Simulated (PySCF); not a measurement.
**C₃H₇ClOSi: density, localisation and related maps**

Input

```
{"job": {"kind": "uv", "xc": "wB97X-D", "basis": "def2-SVPD", "nstates": 8, "ntriplets": 3}, "charge": 0, "multiplicity": 1}
C      2.007678    -0.126302    -0.720485
C      1.514776     0.990034    -0.217603
O      0.414810     1.099253     0.550005
Si    -0.728425     0.049420     1.048548
C     -1.745583    -0.643396    -0.397305
Cl    -1.865938     1.231418     2.201609
H      1.540783    -1.078793    -0.542520
H      2.898071    -0.112805    -1.319286
H      1.978434     1.955226    -0.383505
H     -0.140487    -1.011156     1.863838
H     -2.176283     0.160350    -0.991636
H     -2.565224    -1.263383    -0.046857
H     -1.137000    -1.249379    -1.062531
```

Command:

```sh
OMP_NUM_THREADS=1 python probes_run.py task.json out
```

Geometry: GFN2-xTB.

All numbers below come from wB97X-D/def2-SVPD, SCF density, gas phase in PySCF.

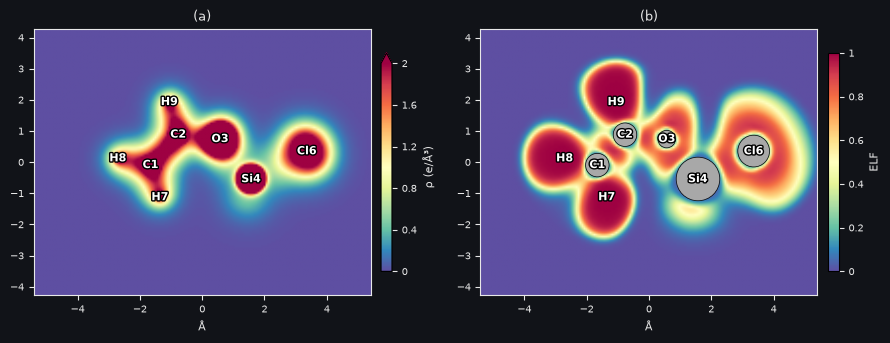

Figure 1. (a) electron density; (b) electron localisation function on the plane of atoms O3, C2 and H9. Grey discs cover the atomic cores in the ELF map.

### Describe what can be read from this map.

The section cuts through C, O, Si, Cl and H sites.
C–C (1.32 Å): the density is about 2.4 e/Å³ at the midpoint; the ELF peaks at about 0.95 between the atoms: a short, multiple covalent bond.
C–O (1.35 Å): ρ is about 2.3 e/Å³ halfway, with its minimum of 1.9 e/Å³ about 0.5 Å from C; the ELF peaks at about 0.90 between the atoms: a polar covalent bond.
Si–O (1.63 Å): ρ is about 1.1 e/Å³ halfway; the ELF peaks at about 0.85 between the atoms (a shared but strongly polarised pair).
Si–Cl (2.01 Å): the density is about 0.96 e/Å³ at the midpoint; the ELF peaks at about 0.90 between the atoms: a shared but strongly polarised pair.
C–H (1.07 Å): ρ is about 2 e/Å³ halfway; the ELF climbs to about 1 towards the hydrogen, as it does in any bond to H (a covalent bond by its length).
The ELF also peaks beside Cl6 and O3, away from the bonds: lone-pair regions.

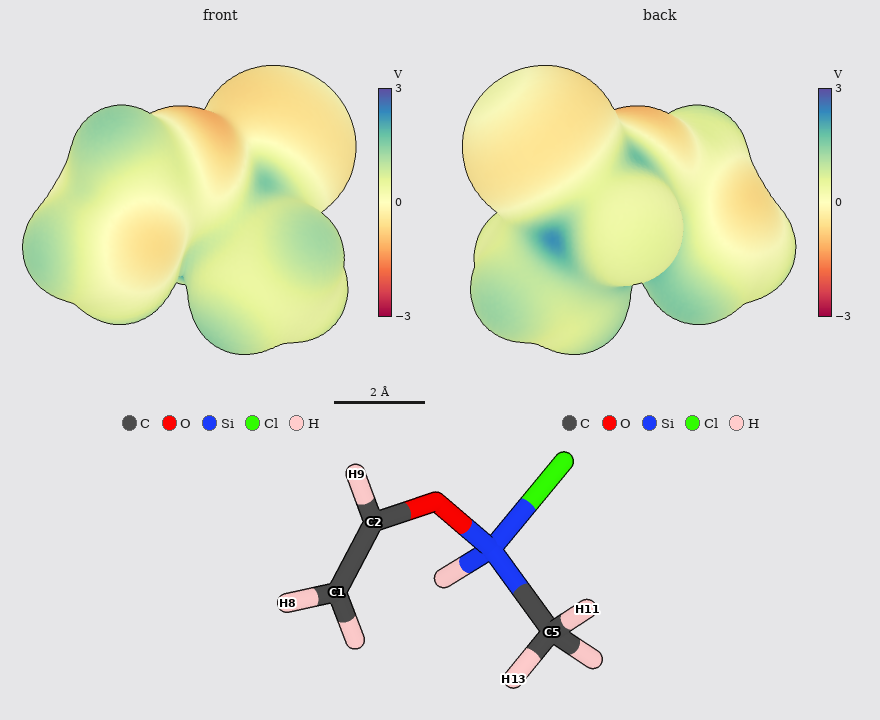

Figure 2. The electrostatic potential painted on the density surface at 0.004 e/bohr³, seen from the front and from behind; red is negative and blue positive. The bare structure is drawn below in the same view.

### Where is the surface potential most negative and most positive?

The most negative region (about −1.1 V, or −25 kcal/mol for a unit charge) lies over O3, the most positive (about +2.1 V, or +48 kcal/mol for a unit charge) over Si4. Cl6 shows a σ-hole: about +0.2 V at the tip opposite its bond, against about −0.5 V, or −12 kcal/mol for a unit charge on its flanks. O3 is a likely acceptor of a hydrogen bond.

Cost: the TDDFT wB97X-D/def2-SVPD run behind this (13 atoms in its input) took 65 s (wall time) on one thread of Arm Neoverse N1, with a peak memory of 0.82 GiB. The host was shared, so the time is rough.
